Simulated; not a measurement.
## Al(110) / 4.5 Å vacuum / Pt(110): current against voltage

How does Al(110) / 4.5 Å vacuum / Pt(110) conduct as the bias rises, and where does the voltage fall?

Method: plane-wave DFT, PBE, PAW files; density and current solved under bias between two reservoirs (Landauer), atoms on ideal sites.

## 1. Set-up

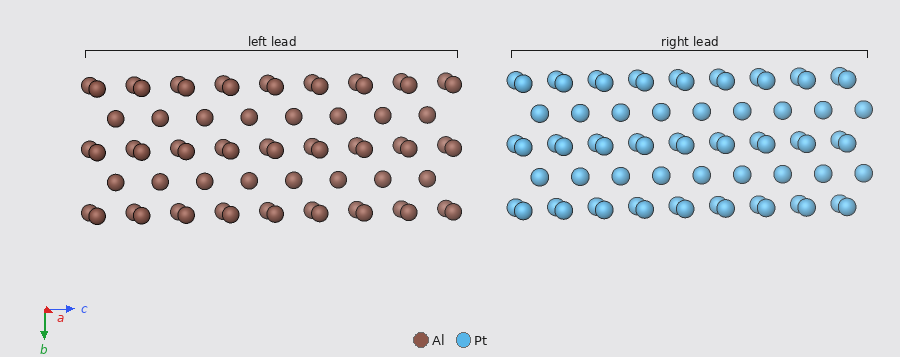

Start, viewed from the side, with the c axis across the page; aluminium brown, platinum blue. 1×2×1 cells are drawn. Some periodic images of atoms are drawn too.

The cell holds 35 atoms: 17 Al and 18 Pt. Cell: a = 2.862 Å, b = 4.048 Å, c = 63.524 Å, α = 90.0°, β = 90.0°, γ = 90.0°. It derives from Al and Pt. Regions: left lead, 17 atoms (17 Al); right lead, 18 atoms (18 Pt). Vacuum lies along c.

## 2. Current against voltage

The density is solved on a 7×5 mesh with one point along the slab's normal, since vacuum closes the cell; the transmission takes a finer 14×10 mesh, because tunnelling weighs small parts of the zone. The current is taken at 300 K, and the energy step of 0.036 eV resolves that Fermi function; the density is filled with the wider smearing of 0.1 eV, which the coarser mesh needs. The outer part of each lead acts as a reservoir. Both signs of the bias are run because the two electrodes differ.

input.yaml reads:

```yaml
crystal:
  lattice:
    - [2.862347037, 0.0, 0.0]
    - [0.0, 4.04797, 0.0]
    - [0.0, 0.0, 63.5238987982]
  atoms:
    - { symbol: Al, position: [0.0, 0.0, 0.1101947477] }
    - { symbol: Al, position: [0.5, 0.5, 0.1327244341] }
    - { symbol: Al, position: [0.0, 0.0, 0.1552541205] }
    - { symbol: Al, position: [0.5, 0.5, 0.1777838069] }
    - { symbol: Al, position: [0.0, 0.0, 0.2003134933] }
    - { symbol: Al, position: [0.5, 0.5, 0.2228431797] }
    - { symbol: Al, position: [0.0, 0.0, 0.2453728661] }
    - { symbol: Al, position: [0.5, 0.5, 0.2679025525] }
    - { symbol: Al, position: [0.0, 0.0, 0.2904322388] }
    - { symbol: Al, position: [0.5, 0.5, 0.3129619252] }
    - { symbol: Al, position: [0.0, 0.0, 0.3354916116] }
    - { symbol: Al, position: [0.5, 0.5, 0.358021298] }
    - { symbol: Al, position: [0.0, 0.0, 0.3805509844] }
    - { symbol: Al, position: [0.5, 0.5, 0.4030806708] }
    - { symbol: Al, position: [0.0, 0.0, 0.4256103572] }
    - { symbol: Al, position: [0.5, 0.5, 0.4481400436] }
    - { symbol: Al, position: [0.0, 0.0, 0.47066973] }
    - { symbol: Pt, position: [0.0, 0.0, 0.5415092107] }
    - { symbol: Pt, position: [0.5, 0.5, 0.5619972131] }
    - { symbol: Pt, position: [0.0, 0.0, 0.5824852156] }
    - { symbol: Pt, position: [0.5, 0.5, 0.602973218] }
    - { symbol: Pt, position: [0.0, 0.0, 0.6234612205] }
    - { symbol: Pt, position: [0.5, 0.5, 0.6439492229] }
    - { symbol: Pt, position: [0.0, 0.0, 0.6644372254] }
    - { symbol: Pt, position: [0.5, 0.5, 0.6849252278] }
    - { symbol: Pt, position: [0.0, 0.0, 0.7054132303] }
    - { symbol: Pt, position: [0.5, 0.5, 0.7259012327] }
    - { symbol: Pt, position: [0.0, 0.0, 0.7463892352] }
    - { symbol: Pt, position: [0.5, 0.5, 0.7668772376] }
    - { symbol: Pt, position: [0.0, 0.0, 0.7873652401] }
    - { symbol: Pt, position: [0.5, 0.5, 0.8078532425] }
    - { symbol: Pt, position: [0.0, 0.0, 0.828341245] }
    - { symbol: Pt, position: [0.5, 0.5, 0.8488292474] }
    - { symbol: Pt, position: [0.0, 0.0, 0.8693172499] }
    - { symbol: Pt, position: [0.5, 0.5, 0.8898052523] }
kpoints:
  mp_grid: { grid: [7, 5, 1] }
hamiltonian:
  xc: pbe
scf:
  occupations: { method: fermi_dirac, width: 0.1 }
  max_iter: 80
output:
  current_voltage:
    leads: [[7, 9], [25, 27]]
    bias: [0.3, -0.3, 0.6, -0.6]
    kmesh: [14, 10]
    de: 0.036
    electrode_ends: [16, 17]
  write_potential: true
  write_density: true
  volumetric_format: npy
  elf: true
```

Started as:

```
$ dft run input.yaml --threads 4 --pin off --max-ram 15360MiB --backend cpu --events-out ev --progress --plain --runs-dir out
```

Numbers of over 12 decimals in the logs are rounded to 6 here.

The log of the run:

```text
Engine: dft, x86_64-unknown-linux-gnu
Pseudopotentials: kind: paw
Pseudopotential: Al, paw, valence charge 3, recommended cutoff 420 eV (normal), Al.paw
Pseudopotential: Pt, paw, valence charge 18, recommended cutoff 420 eV (normal), Pt.paw
Functional definition: PBE
  parameter kappa = 0.804
  parameter beta = 0.066725
  exchange = pbe_x(kappa = kappa, mu = beta*pi^2/3)
  correlation = pbe_c(beta = beta)
Crystal: 35 atoms, lattice volume = 736.032 Å³
Basis set: ecut = 420 eV, 14449 PW (Γ)
Bands: 225, of which v1, the nominal top of the filled ones, is band 188 counted from 1 (187 counted from 0)
Symmetry: 4 space group operations
Space group: Pmm2 (ITA 25), of the structure as read, at distance tolerance 9.0e-5 Å
k-points: 12 of 35
Non-local potential: Al, projectors of the file, l = 0: 2, l = 1: 2, l = 2: 1
Non-local potential: Pt, projectors of the file, l = 0: 3, l = 1: 2, l = 2: 2, l = 3: 1
PAW form: soft (Blöchl's): semilocal exchange-correlation on the pseudo side does not see the compensation charge
PAW one-centre angular grid: Al, 110 points (default); XC on 64 Gauss nodes
PAW one-centre angular grid: Pt, 590 points (default); XC on 64 Gauss nodes
Initial density: superposition of atomic densities (neutral atoms: chi_scale 0, normalization atom), corrected by the library's trained network
Initial wavefunctions: pseudopotential atomic-orbital guess
Functional: x = pbe(κ = 0.804, μ = 0.219515), c = pbe(β = 0.066725)
SCF iter   1: F=—  HF=-234548.192675 eV  |F-HF|=—  |Δ(HF+E_count)|=         —  Δρ=1.70e-2  dr2=6.44e2  ethr=1.77e-3  ⟨swp⟩=7.6  Hψ=11067  notcnv=0  defer=71
preconditioner: auto → LDOS  [metal: Δε(μ)=0.011 eV  Ē_g=6.181 eV  σ=0.100 eV  W_gap=0.03  n_scr=168 (ndim 8)  ℏωp=20.8 eV  f_vac=0.204  D(μ)=30.25/eV (n_scr^D=246)  β→1.0]
SCF iter   2: F=—  HF=-234547.043130 eV  |F-HF|=—  |Δ(HF+E_count)|=    1.15e0  Δρ=4.17e-3  dr2=5.15e0  ethr=1.77e-3  ⟨swp⟩=1.7  Hψ=3127  notcnv=0  defer=82
SCF iter   3: F=—  HF=-234547.037190 eV  |F-HF|=—  |Δ(HF+E_count)|=   5.94e-3  Δρ=1.02e-3  dr2=2.91e-2  ethr=1.37e-3  ⟨swp⟩=1.5  Hψ=2633  notcnv=0  defer=87
SCF iter   4: F=—  HF=-234547.036734 eV  |F-HF|=—  |Δ(HF+E_count)|=   4.55e-4  Δρ=3.95e-4  dr2=4.24e-3  ethr=7.76e-6  ⟨swp⟩=2.0  Hψ=3924  notcnv=0  defer=101
SCF iter   5: F=—  HF=-234547.036452 eV  |F-HF|=—  |Δ(HF+E_count)|=   2.82e-4  Δρ=1.45e-4  dr2=4.50e-4  ethr=1.13e-6  ⟨swp⟩=2.0  Hψ=3964  notcnv=0  defer=101
SCF iter   6: F=—  HF=-234547.036367 eV  |F-HF|=—  |Δ(HF+E_count)|=   8.53e-5  Δρ=7.23e-5  dr2=1.06e-4  ethr=1.20e-7  ⟨swp⟩=2.9  Hψ=4375  notcnv=0  defer=101
SCF iter   7: F=—  HF=-234547.036360 eV  |F-HF|=—  |Δ(HF+E_count)|=   7.23e-6  Δρ=3.85e-5  dr2=2.83e-5  ethr=2.84e-8  ⟨swp⟩=1.4  Hψ=3001  notcnv=0  defer=101
SCF iter   8: F=—  HF=-234547.037303 eV  |F-HF|=—  |Δ(HF+E_count)|=   9.43e-4  Δρ=1.36e-5  dr2=2.92e-6  ethr=7.53e-9  ⟨swp⟩=1.8  Hψ=3291  notcnv=0  defer=94
SCF iter   9: F=—  HF=-234547.037303 eV  |F-HF|=—  |Δ(HF+E_count)|=   7.37e-8  Δρ=4.49e-6  dr2=5.31e-7  ethr=7.78e-10  ⟨swp⟩=2.0  Hψ=3987  notcnv=0  defer=94
SCF iter  10: F=-234547.037303 eV  HF=-234547.037303 eV  |F-HF|=7.21e-8  |Δ(HF+E_count)|=   3.20e-9  Δρ=2.02e-6  dr2=8.29e-8  ethr=2.67e-11  ⟨swp⟩=15.1  Hψ=9197  notcnv=0
SCF 1 converged in 10 iterations: F = -234547.037303 eV  dr2 = 8.29e-8
[...]
bias +0 V, iteration  1: dr2 3.46e-1 eV, mean Fermi level 10.5153 eV
bias +0 V, iteration  2: dr2 1.44e-2 eV, mean Fermi level 10.5122 eV
bias +0 V, iteration  3: dr2 1.28e-3 eV, mean Fermi level 10.5136 eV
bias +0 V, iteration  4: dr2 2.17e-4 eV, mean Fermi level 10.5134 eV
bias +0 V, iteration  5: dr2 4.45e-5 eV, mean Fermi level 10.5133 eV
bias +0 V, iteration  6: dr2 3.54e-6 eV, mean Fermi level 10.5133 eV
bias +0 V, iteration  7: dr2 5.57e-7 eV, mean Fermi level 10.5132 eV
bias +0 V, iteration  8: dr2 1.53e-7 eV, mean Fermi level 10.5132 eV
bias +0 V, iteration  9: dr2 2.32e-8 eV, mean Fermi level 10.5133 eV
bias +0.3 V, iteration  1: dr2 1.59e2 eV, mean Fermi level 10.5989 eV
bias +0.3 V, iteration  2: dr2 7.66e0 eV, mean Fermi level 10.5347 eV
bias +0.3 V, iteration  3: dr2 1.46e-1 eV, mean Fermi level 10.5158 eV
bias +0.3 V, iteration  4: dr2 2.25e-3 eV, mean Fermi level 10.5132 eV
bias +0.3 V, iteration  5: dr2 1.26e-4 eV, mean Fermi level 10.5128 eV
[...]
bias -0.6 V, iteration  4: dr2 2.86e-4 eV, mean Fermi level 10.5151 eV
bias -0.6 V, iteration  5: dr2 1.43e-5 eV, mean Fermi level 10.5150 eV
bias -0.6 V, iteration  6: dr2 8.20e-6 eV, mean Fermi level 10.5150 eV
bias -0.6 V, iteration  7: dr2 6.65e-7 eV, mean Fermi level 10.5150 eV
bias -0.6 V, iteration  8: dr2 4.54e-8 eV, mean Fermi level 10.5150 eV
transmission: 172 of 1680 steps passed
transmission: 339 of 1680 steps passed
[...]
transmission: 1680 of 1680 steps passed
WARN: The output density's exchange-correlation potential varies sharply where the density is thin. Do not read a vacuum level from v_tot or v_xc, or from such a field of the output density. On a cell that repeats whose density bears no net charge and no dipole along the vacuum's axis use v_es (v_loc + v_h of the components); under efield.dipole_correction with no amplitude use v_es + v_field, which holds any externa [...]
SCF converged after 10 iterations
Free energy (F): -234547.037303 eV
Harris-Foulkes:  -234547.037303 eV  (|F-HF|=7.21e-8)
Internal energy: -234545.908796 eV  (E = F + TS)
E sigma→0 (E₀):  -234546.473049 eV
Entropy (-TS):   -1.128507 eV (-32.243 meV/atom)
Fermi energy:    10.510749 eV
--- Per-component energies (eV) ---
  E_band       = -6124.319513
  E_kinetic    = 11866.799529
  E_local      = -2679504.056266  (includes V_loc(G=0)·N_el)
  E_nonlocal   = 3777.414699
  E_hartree    = 1334465.868016
  E_xc         = -5383.715013
  E_vxc        = -5938.081750  (∫ρ·V_xc dr)
  E_paw        = -178118.672629  (= ΣΔE_a)
  E_vpaw       = -5257.913190  (= ΣTr[D̂ρ^β])
  E_aug_tail   = 0.003753  (compensation charges beyond the density's cutoff)
  E_ewald      = 1278350.449116
  E_smearing   = -1.128507  (= −TS)
  E_closure    = -0.000000  (closes the sum)
  Σ components = -234547.037303   (vs F -234547.037303, Δ=0.00e0)
--- Band table (eV; the first three rows and the last of 12) ---
  k-point 0: bands = [... 184 lower, 10.1653, 10.2397, 10.3364, 10.3735, 10.4511, 10.5604, 10.6821, 10.6876, ... 33 higher]
  k-point 1: bands = [... 184 lower, 10.2204, 10.3458, 10.4662, 10.4941, 10.6089, 10.6373, 10.6513, 10.6579, ... 33 higher]
  k-point 2: bands = [... 184 lower, 10.1344, 10.1516, 10.1750, 10.2097, 10.2366, 10.2414, 10.2766, 10.3028, ... 33 higher]
  k-point 11: bands = [... 184 lower, 10.1975, 10.2231, 10.2315, 10.3094, 10.3922, 10.3979, 10.5357, 10.5649, ... 33 higher]
--- Current–voltage curve ---
  leads      : [7, 9] from 7.00 to 29.90 and [25, 27] from 34.40 to 56.52 Å, reservoirs outside 21.57 and 42.44
  electrodes : end at 29.90 and 34.40 Å
  density    : 265 bands, filled at a thermal energy of 1.000e-1 eV; current at 300 K
  bias (V)   current (A)   every other point   every other energy   edges, levels   drop (V)   electrons moved   misfit (meV)   iterations
        +0      0.0000e0            0.0000e0             0.0000e0        0.0000e0     +0.000            0.00e0           42.1   9
      +0.3     4.8270e-6           4.2558e-6            4.8215e-6       7.3540e-8     +0.283           7.44e-3           44.8   9
      -0.3    -5.0875e-6          -5.6464e-6           -5.1096e-6       1.1902e-7     -0.279          -7.22e-3           40.5   7
      +0.6     8.6114e-6           7.2334e-6            8.5992e-6       2.7002e-8     +0.573           1.53e-2           45.9   7
      -0.6    -9.3645e-6          -1.0289e-5           -9.3533e-6       1.3999e-7     -0.557          -1.44e-2           39.2   8
  At 0 V the conductance is 1.8719e-5 S, 1.6155e14 S/m².
```

Run time: 20 min. Hardware: 4 threads of Intel Xeon Platinum 8375C at 2.90GHz (Ice Lake), shared host; peak memory 5.2 GiB.

Numbers from this step:

| Property | Result |
| --- | --- |
| free energy | -234547.0373 eV |
| energy at zero smearing | -234546.4730 eV |
| Fermi energy | 10.51 eV |
| conductance at 0 V | 1.62e14 S/m² |
| conductance at 0 V per cell | 0.2416 G₀ |
| current at 0.3 V | 4.83e-6 A |
| voltage drop at 0.3 V | 0.2833 V |
| current at -0.3 V | -5.09e-6 A |
| voltage drop at -0.3 V | -0.2785 V |
| current at 0.6 V | 8.61e-6 A |
| voltage drop at 0.6 V | 0.5726 V |
| current at -0.6 V | -9.36e-6 A |
| voltage drop at -0.6 V | -0.5572 V |
| cell area | 11.59 Å² |
| I/V at the lowest positive bias, per cell | 0.2077 G₀ |

Cell area 11.587 Å². Current through one cell, I against bias:

```csv
bias (V),"current through one cell, I (μA)"
-0.600,-9.36
-0.300,-5.09
0.000,0
0.300,4.83
0.600,8.61
```

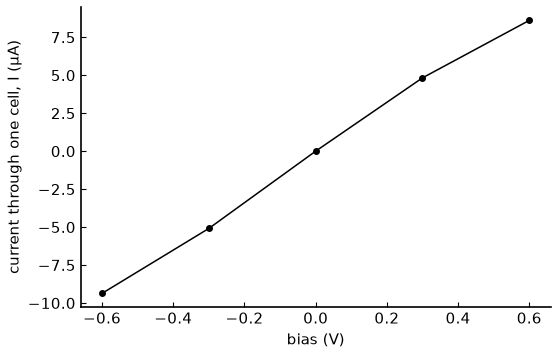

Current through one cell, I against bias.

Curves for up to five of the biases; the window between the two Fermi levels is ±V/2. The transmission per spin, zone mean by energy, zero at the mean Fermi level; read off at these points:

```csv
energy (eV),0 V,0.3 V,-0.3 V,0.6 V,-0.6 V
-0.50,-,-,-,0.152,0.160
-0.40,-,0.161,0.156,0.164,0.157
-0.30,-,0.173,0.176,0.176,0.181
-0.20,0.179,0.190,0.190,0.181,0.204
-0.14,0.214,0.185,0.245,0.171,0.202
-0.10,0.219,0.197,0.212,0.179,0.191
0.00,0.251,0.201,0.234,0.175,0.202
0.07,0.234,0.212,0.238,0.175,0.183
0.10,0.237,0.214,0.223,0.179,0.189
0.14,0.218,0.230,0.215,0.181,0.211
0.20,0.213,0.198,0.200,0.202,0.221
0.25,0.207,0.200,0.211,0.224,0.207
0.30,-,0.193,0.209,0.207,0.218
0.40,-,0.190,0.186,0.198,0.248
0.50,-,-,-,0.218,0.214
```

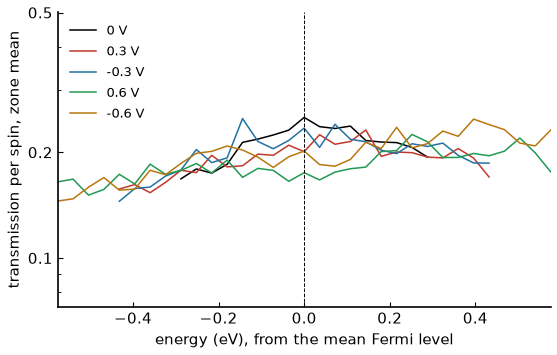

Transmission per spin, zone mean, plotted against energy.

The open channels of the leads at 0 V, zone mean by energy, zero at the Fermi level:

```csv
energy (eV),channels left,channels right
-0.288,2.08,3.29
-0.252,2.11,3.16
-0.216,2.15,3.13
-0.180,2.09,3.22
-0.144,2.09,3.26
-0.108,2.11,3.14
-0.072,2.11,3.17
-0.036,2.19,3.24
0.000,2.22,3.2
0.036,2.22,3.11
0.072,2.34,3.04
0.108,2.31,2.81
0.144,2.38,2.72
0.180,2.34,2.69
0.216,2.34,2.48
0.252,2.31,2.31
0.288,2.19,2.24
```

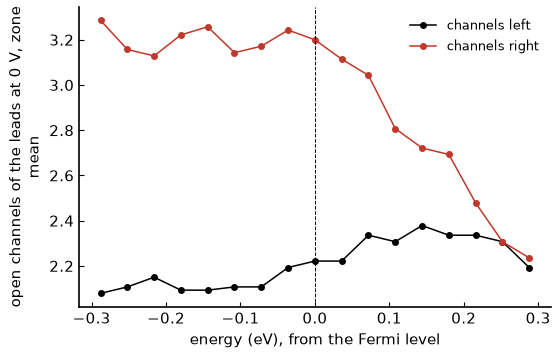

Open channels of the leads at 0 V, zone mean against energy.

Table of Hartree potential energy less that at 0 V, planar mean by z:

```csv
z (Å),0.3 V (eV),-0.3 V (eV),0.6 V (eV),-0.6 V (eV)
0,0.00153,-0.00746,0.00348,-0.0139
5,0.132,-0.139,0.265,-0.279
10,0.147,-0.144,0.295,-0.288
15,0.144,-0.144,0.288,-0.287
20,0.139,-0.134,0.281,-0.266
25,0.137,-0.134,0.278,-0.268
30,0.135,-0.130,0.274,-0.260
35,-0.141,0.139,-0.286,0.275
40,-0.144,0.143,-0.291,0.286
45,-0.145,0.143,-0.293,0.289
50,-0.148,0.149,-0.297,0.298
55,-0.149,0.150,-0.300,0.301
60,-0.0919,0.0906,-0.184,0.183
```

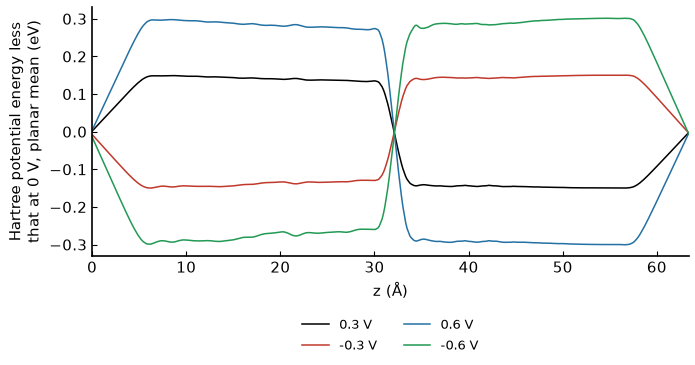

Hartree potential energy less that at 0 V, planar mean, plotted against z.

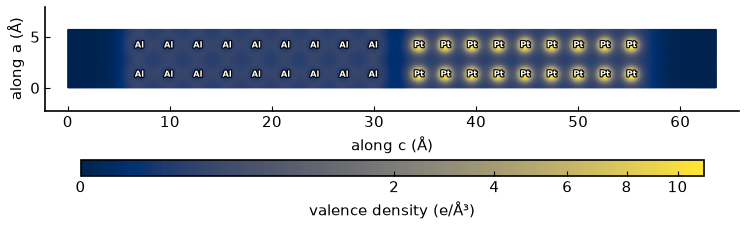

Valence density in the ca plane at fractional y = 0.000, with atoms of Al and Pt within 0.2 Å of it. It is the smooth field of the valence electrons, not physical close to the nuclei. The map starts off the cell's origin, so that atoms lie inside it. The colour scale is stretched toward low values.

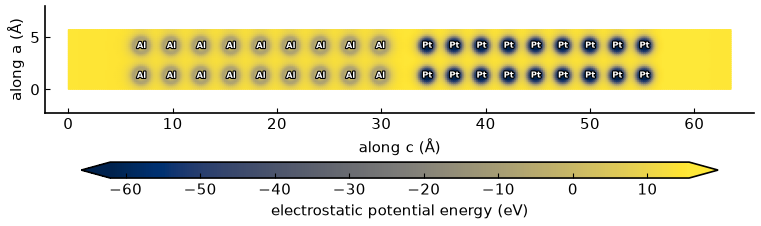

Electrostatic potential energy in the ca plane at fractional y = 0.000, with atoms of Al and Pt within 0.2 Å of it. With pseudopotentials it is smooth inside the atoms' cores, unlike the true potential. The map starts off the cell's origin, so that atoms lie inside it.

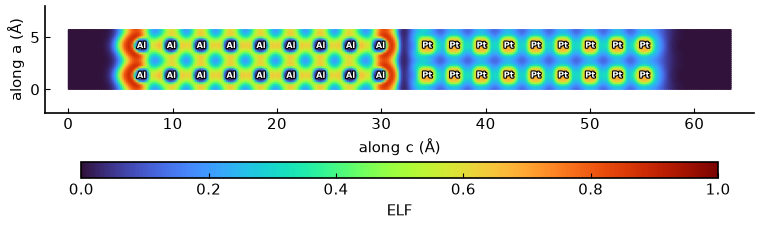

ELF in the ca plane at fractional y = 0.000, with atoms of Al and Pt within 0.2 Å of it. It is the smooth field of the valence electrons, not physical close to the nuclei. The map starts off the cell's origin, so that atoms lie inside it.

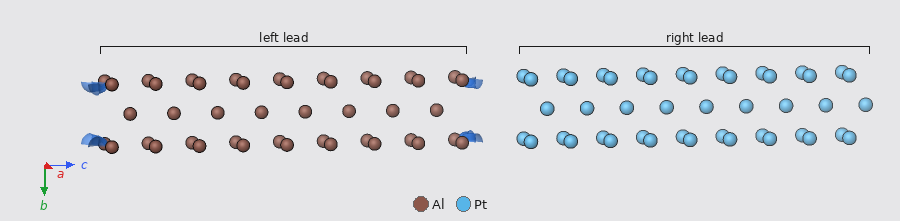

Surface of ELF = 0.81.

The biased cycles converged, and the potential of a lead differs from one period to the next by at most 46 meV, within some hundredths of an eV as wanted.

By hand: at 0.6 V the transmission averages 0.185 per spin between −V/2 and V/2, so I ≈ G0 T V = 7.748×10⁻⁵ S × 0.185 × 0.6 V = 8.6e-6 A, against 8.6e-6 A from the program's sum.

## 3. Differences of the sweep

This step: plane-wave DFT, PBE, PAW files; density and current solved under bias between two reservoirs (Landauer), differences of the sweep.

Table of dI/dV by differences by bias:

```csv
bias (V),dI/dV by differences (G0 a cell)
-0.450,0.184
-0.150,0.219
0.150,0.208
0.450,0.163
```

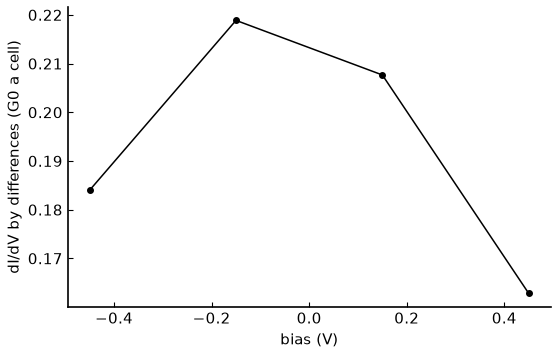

dI/dV by differences against bias.

Rectification, by row:

```csv
|V| (V),I(+V) / |I(-V)|
0.3,0.9488
0.6,0.9196
```

## 4. Summary of results

| Item | Value |
| --- | --- |
| conductance at 0 V | 1.6e14 S/m² |
| current density at -0.6 V | -8.08e13 A/m² |
| current density at -0.3 V | -4.39e13 A/m² |
| current density at 0.3 V | 4.17e13 A/m² |
| current density at 0.6 V | 7.43e13 A/m² |
| voltage drop at 0.6 V | 0.573 V |

**Reading.** The junction passes 7.4e13 A/m² at 0.6 V and has a conductance of 1.6e14 S/m² at 0 V. With 0.24 G0 per surface cell the junction lies between tunnelling and contact. 95.4 % of the bias falls between the cuts in the two leads at 0.6 V, the rest at the reservoirs. From 0.3 to 0.6 V in size, I/V changes by a factor of 0.89 on the positive branch (near linear) and 0.92 on the negative one (near linear). At ±0.6 V the current is 1.1 times larger when the upper lead has the higher Fermi level, and the half mesh gives the same sense (1.4). On every other k-point the current differs by up to 16 % (at 0.6 V), so the mesh isn't converged. Spin-orbit coupling is left out, which matters for Pt. Pt(110) is stretched by 3.2 % in plane to fit Al(110), at its own atomic volume.

[Logs are printed without paths, hosts, clocks, repeated set-up lines and the standing remarks that a program may print on its own settings, such as how far it seeks lower states.]

[Hosts, paths, dates, database ids (printed as entryN), source tags and the programs' standing remarks are cut or masked in the printed files.]
